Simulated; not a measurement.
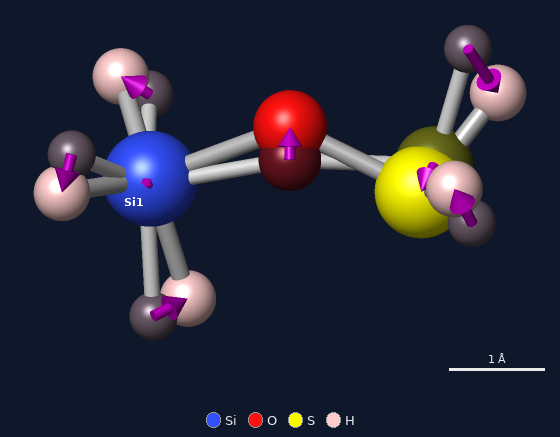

This is a relaxation of SiH₅SO (charge +1). The starting structure is drawn faded, the final one solid; purple arrows show the displacements, at their true length. The two geometries are superimposed by the best rigid fit.

Style: ball-and-stick. Shown at a tilt.

Method: RKS PBE0-D4/def2-TZVP. Settings: force threshold 0.005 eV/Å; at most 200 steps.

Which element moves most?

Hydrogen: up to 0.80 Å, against 0.38 Å for sulfur.

Describe the change and its energy.

An H atom moves most after the best rigid fit: 0.80 Å. By element the largest moves are H 0.80 Å, S 0.38 Å, O 0.35 Å, Si 0.09 Å. Some distances before and after: H–S 1.383 → 1.361 Å, H–Si 1.457 → 1.478 Å, O–Si 1.755 → 1.762 Å, O–S 1.555 → 1.550 Å. Among the angles between lasting bonds that change: Si–O–S 139.7° → 127.2°, O–Si–H 93.2° → 103.3°, H–Si–H 118.5° → 114.5°. Among other motions, groups turn about O–Si by about 55°. Over 36 accepted moves (41 points after the start) the energy falls by 0.129 eV. The largest force component goes from 0.92 to 0.00049 eV/Å. The line search rejected the trial steps at points 9, 15, 16, 19, 25 of the run, counted from 0. The forces were under the threshold at step 6 (counted from 0), but the run went on from there.

Timing: the PBE0-D4/def2-TZVP relaxation behind this (8 atoms in its input) took 1.9 min of wall time on 2 threads of Arm Neoverse V1. The command was `dft run in.yaml --threads 2 --pin off --events-out ev --progress --plain --max-ram 4352MiB`. The host was shared, so the time is rough. The program was a development build.
